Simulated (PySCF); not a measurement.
C₂H₄N₂OSi: core-level calculation

- system: C₂H₄N₂OSi
- method: delta-SCF UKS B3LYP, pcX-2 on the ionised atom, pcseg-1 elsewhere, spin-free X2C (PySCF 2.14.0)

Figures and captions count atoms from 1; the log counts them from 0 in places.

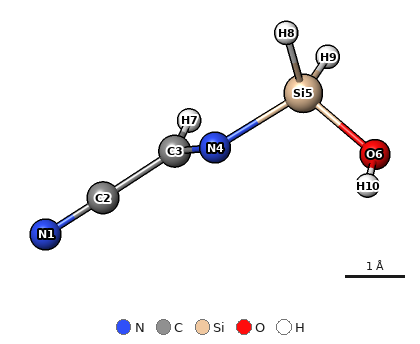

**Figure 1.** The structure (ball-and-stick view, seen at a tilt; atoms are numbered from 1 in the order of the input).

Results in brief:

| quantity | value |
| --- | --- |
| outcome | converged |
| hardware | 1 CPU thread, shared host |
| wall time | 47 s |
| peak memory | 0.62 GiB |

The input:
```
{"job": {"kind": "xps", "xc": "B3LYP"}, "charge": 0, "multiplicity": 1}
N      3.588057     0.639885    -0.505124
C      2.514974     0.203945    -0.505377
C      1.183695    -0.373163    -0.517983
N      0.189039     0.260955    -0.067263
Si    -1.463497    -0.353735    -0.058989
O     -2.418740     0.681627    -0.922501
H      1.147037    -1.394371    -0.952816
H     -1.840110    -0.436488     1.379810
H     -1.562748    -1.676613    -0.737638
H     -2.434873     1.603204    -0.646377
```

The first line tells a small driver script what to run in PySCF; the rest is the geometry in Å.

Command:
```bash
OMP_NUM_THREADS=1 python <driver script> task.json out
```

Log:
```
ground state, core basis on atom 0 (N), 139 functions
  cycle   1  E = -553.38280149  |g| = 8.53e-01
  cycle   2  E = -552.87029180  |g| = 1.78e+00
  cycle   3  E = -553.52250256  |g| = 2.20e-01
  cycle   4  E = -553.52887339  |g| = 1.39e-01
  cycle   5  E = -553.53286845  |g| = 2.80e-02
  cycle   6  E = -553.53303937  |g| = 1.19e-02
  cycle   7  E = -553.53306729  |g| = 3.34e-03
  cycle   8  E = -553.53307167  |g| = 4.92e-04
  E(ground) = -553.53243805 Eh
hole in N 1s of atom 0
  cycle   1  E = -537.92449541  |g| = 1.85e+00
  cycle   2  E = -533.13357496  |g| = 2.96e+00
[... 100 cycles left out ...]
  cycle   1  E = -532.94147703  |g| = 2.23e+00
  cycle   2  E = -532.48482504  |g| = 2.18e+00
  cycle   3  E = -533.70003528  |g| = 3.56e-01
  cycle   4  E = -533.72018996  |g| = 2.43e-01
  cycle   5  E = -533.74067565  |g| = 1.24e-01
  cycle   6  E = -533.74727700  |g| = 2.78e-02
  cycle   7  E = -533.74762820  |g| = 8.18e-03
  cycle   8  E = -533.74765463  |g| = 3.97e-03
  cycle   9  E = -533.74766254  |g| = 1.21e-03
  cycle  10  E = -533.74766337  |g| = 3.39e-04
  E(ion) = -533.74713659 Eh   <S^2> = 0.7566   hole on atom = 1.000   binding energy = 538.904 eV
```

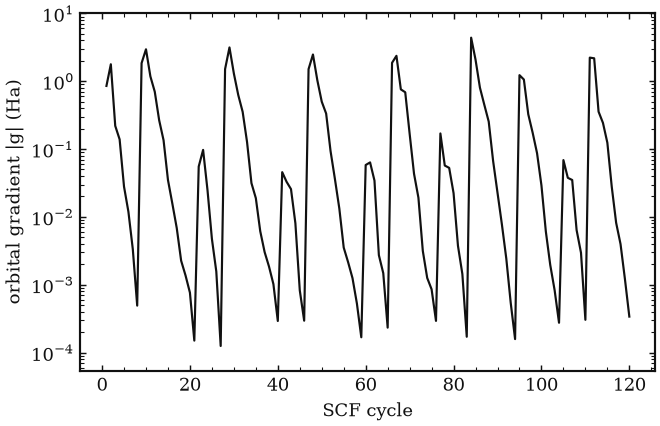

**Figure 2.** Convergence of the self-consistent field: orbital gradient |g| against the SCF cycle. All cycles printed in the log are drawn one after another.

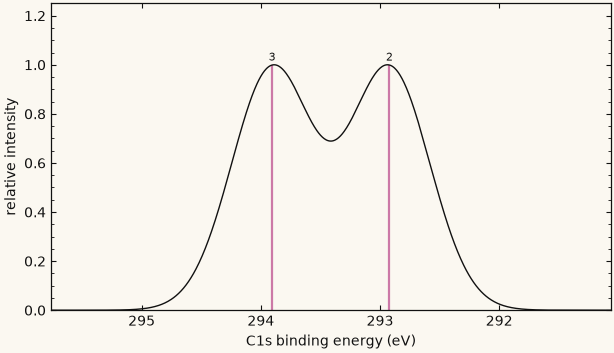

**Figure 3.** C1s binding energies by ΔSCF of the atoms computed, labelled by atom number, with a Gaussian envelope of 0.8 eV full width. They run from 292.92 eV (atom 2) to 293.91 eV (atom 3).

Hardware used: one thread of Arm Neoverse V2. The machine was shared with other jobs.
